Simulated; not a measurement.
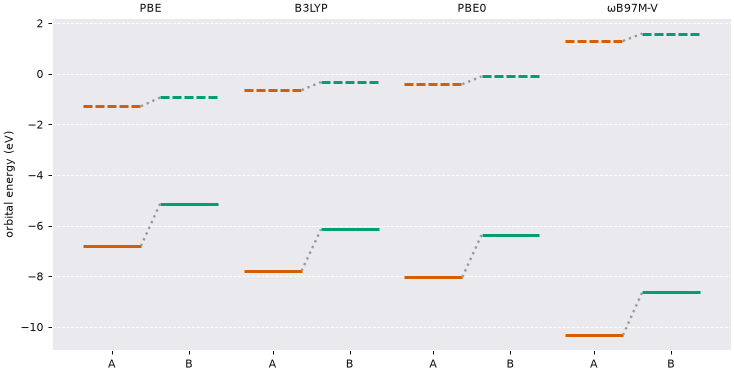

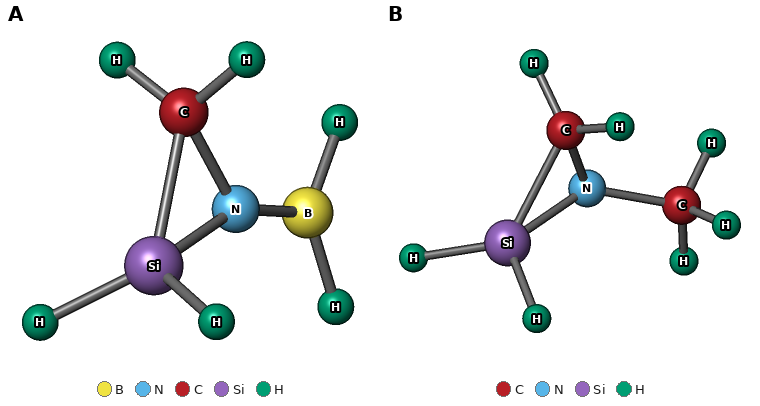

One change: A, CH₆BNSi (SMILES BN1C[SiH2]1), becomes B, C₂H₇NSi (SMILES CN1C[SiH2]1). BH₂ on N is replaced by CH₃. HOMO (solid) and LUMO (dashed) computed in def2-TZVPP at PBE0-D4/def2-TZVP geometries, both minima by their frequencies, gas phase. Empty levels above zero depend strongly on the basis.

**What does the change do to HOMO and LUMO?**

PBE: the HOMO rises by 1.68 eV, the LUMO rises by 0.35 eV, and the separation goes from 5.52 to 4.19 eV. B3LYP: the HOMO rises by 1.64 eV, the LUMO rises by 0.31 eV, and the separation goes from 7.14 to 5.82 eV. PBE0: the HOMO rises by 1.66 eV, the LUMO rises by 0.31 eV, and the separation goes from 7.62 to 6.27 eV. ωB97M-V: the HOMO rises by 1.70 eV, the LUMO rises by 0.29 eV, and the separation goes from 11.62 to 10.22 eV.

**Do the functionals agree on the effect?**

They agree on the direction for both levels; the HOMO shift lies between 1.64 and 1.70 eV and the LUMO shift between 0.29 and 0.35 eV, while the separations themselves differ by up to 6.1 eV between functionals.
